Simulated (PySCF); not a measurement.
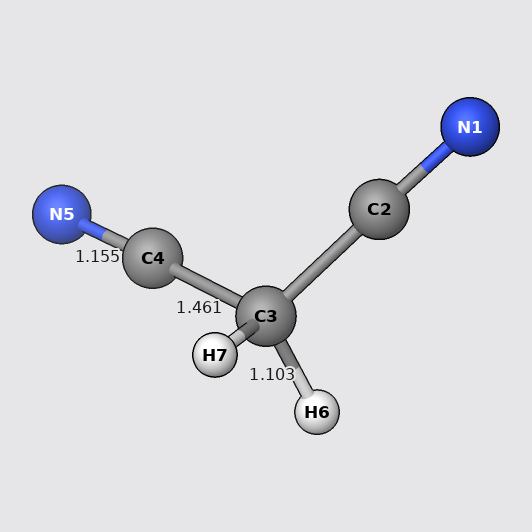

Bond lengths are marked in Å; every bond is drawn as one stick. The computed structure is the end point of a PBE0-D3(BJ)/def2-SVP optimisation. No frequency run is at hand to confirm it as a minimum.

Assign a bond order to each marked bond.

C3–C4 single; C3–H6 single; C4–N5 triple.

Write the SMILES.

N#CCC#N

Time and hardware: the PBE0-D3(BJ)/def2-SVP geometry optimisation behind this took 5.7 s on one thread of Intel Xeon at 2.3 GHz. Shared host.
